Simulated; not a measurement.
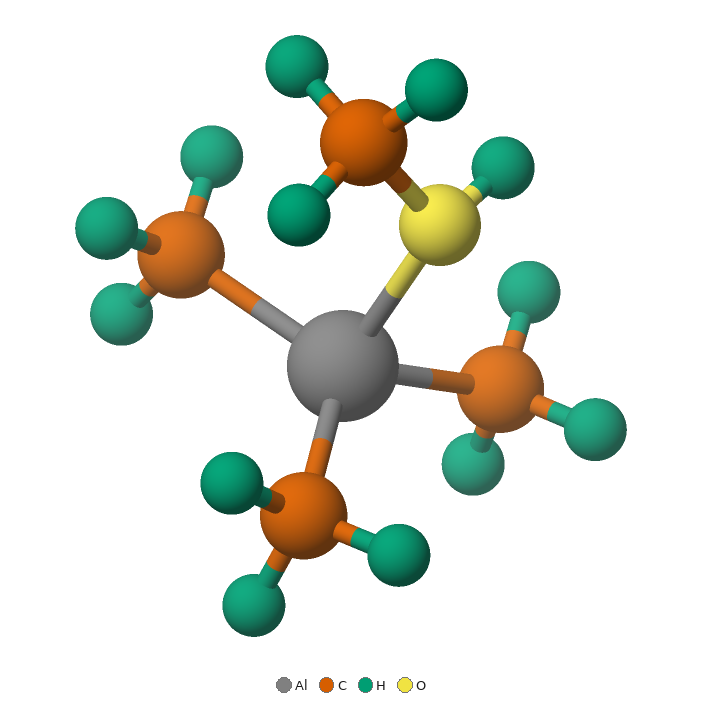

Ball-and-stick drawing of a structure.

Describe the molecule.

Formula C₄H₁₃AlO. The point group is C1. Coordination, clear cases only: 4 C tetrahedral.

The parts below concern this one geometry. Atoms keep their numbers from picture to picture. Computed geometry: PBE0-D4/def2-TZVP optimisation.

Vibrations

Harmonic vibrations computed with RKS PBE0-D4/def2-TZVP at a stationary point of the same level.

**How many vibrational modes are there, and where do they lie?**

51 modes: 47, 96, 98, 105, 113, 127, 146, 156, 173, 195, 230, 347, 470, 521, 559, 574, 582, 627, 638, 705, 734, 739, 1058, 1091, 1181, 1214, 1215, 1217, 1360, 1441, 1442, 1443, 1451, 1454, 1455, 1475, 1493, 1499, 3015, 3016, 3021, 3064, 3085, 3089, 3091, 3093, 3097, 3102, 3148, 3178, 3849 cm⁻¹.

Electronic properties

Level of theory: RKS PBE0-D4/def2-TZVPP.

Predict the main results.

- HOMO energy (Kohn–Sham orbital): −6.78 eV
- LUMO energy (Kohn–Sham orbital): 0.03 eV
- HOMO–LUMO gap: 6.82 eV
- dispersion correction: −31.1 kJ/mol

Charges

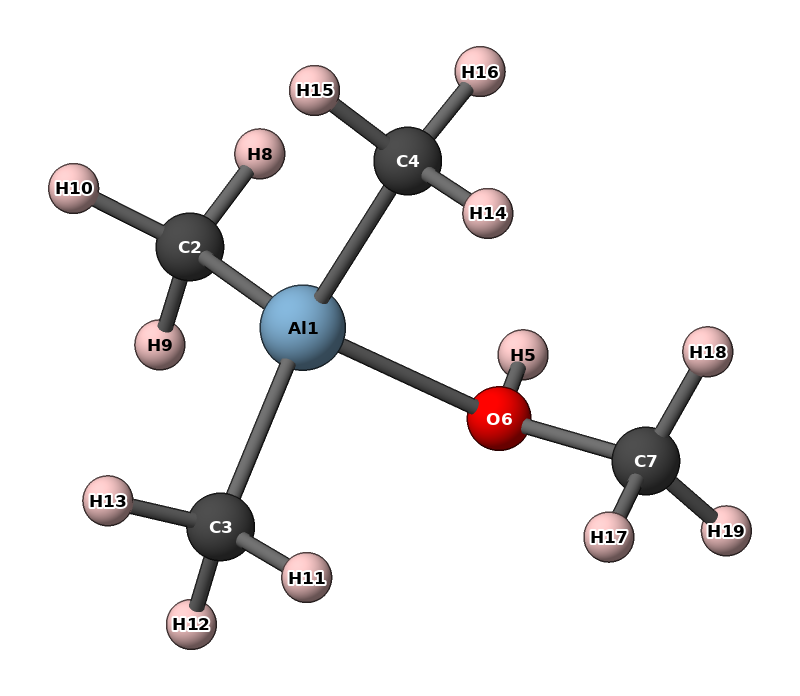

The questions are on Mulliken charges. Level of theory: RKS PBE0-D4/def2-TZVP.

**Which atom carries the highest charge (most positive or least negative)?**

Al1 (0.54 e).

**And the lowest?**

C2 (−0.65 e).

Give the Mulliken charges atom by atom.

```csv
atom,value (e)
Al1,0.54
C2,−0.65
C3,−0.64
C4,−0.63
H5,0.35
O6,−0.31
C7,−0.23
H8,0.11
H9,0.13
H10,0.13
H11,0.11
H12,0.13
H13,0.13
H14,0.12
H15,0.13
H16,0.12
H17,0.16
H18,0.15
H19,0.15
```

Mulliken values depend strongly on the basis set and can even reverse the polarity of a bond.

Wall times with 19 atoms in the input: PBE0-D4/def2-TZVPP, 2.8 s; PBE0-D4/def2-TZVP, 34 s; PBE0-D4/def2-TZVP vibrational analysis, 99 s. They ran on one NVIDIA H100 GPU, with 4 threads of AMD EPYC 7R13. Launch command: `dft run in.yaml --threads 4 --pin off --events-out ev --progress --plain --max-ram 46080MiB --backend cuda --devices 0, --max-vram 37GiB`. The times give a sense of scale, and aren't a controlled comparison. The hosts and some GPUs were shared with other jobs. The program was a development build.
